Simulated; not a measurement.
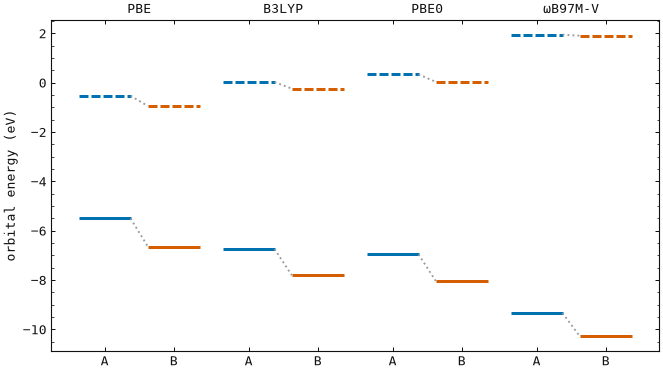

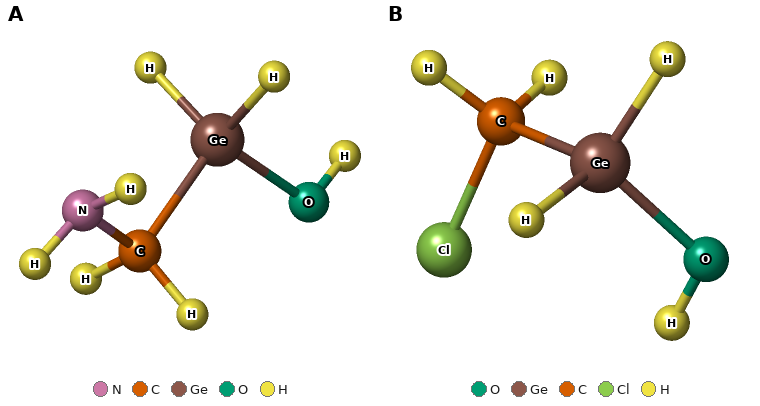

One change: A, CH₇GeNO (SMILES N[CH2][GeH2][OH]), becomes B, CH₅ClGeO (SMILES [OH][GeH2][CH2]Cl). NH₂ on C is replaced by Cl. HOMO (solid) and LUMO (dashed) computed in def2-TZVPP at PBE0-D4/def2-TZVP geometries, both minima by their frequencies, gas phase. Empty levels above zero depend strongly on the basis.

What does the change do to HOMO and LUMO?

PBE: the HOMO falls by 1.14 eV, the LUMO falls by 0.42 eV, and the separation goes from 4.97 to 5.70 eV. B3LYP: the HOMO falls by 1.07 eV, the LUMO falls by 0.27 eV, and the separation goes from 6.77 to 7.57 eV. PBE0: the HOMO falls by 1.08 eV, the LUMO falls by 0.30 eV, and the separation goes from 7.30 to 8.07 eV. ωB97M-V: the HOMO falls by 0.94 eV, the LUMO falls by 0.04 eV, and the separation goes from 11.29 to 12.18 eV.

Do the functionals agree on the effect?

They agree on the direction for both levels; the HOMO shift lies between −1.14 and −0.94 eV and the LUMO shift between −0.42 and −0.04 eV, while the separations themselves differ by up to 6.5 eV between functionals.

Known limits of this run: one conformer of each flexible molecule.
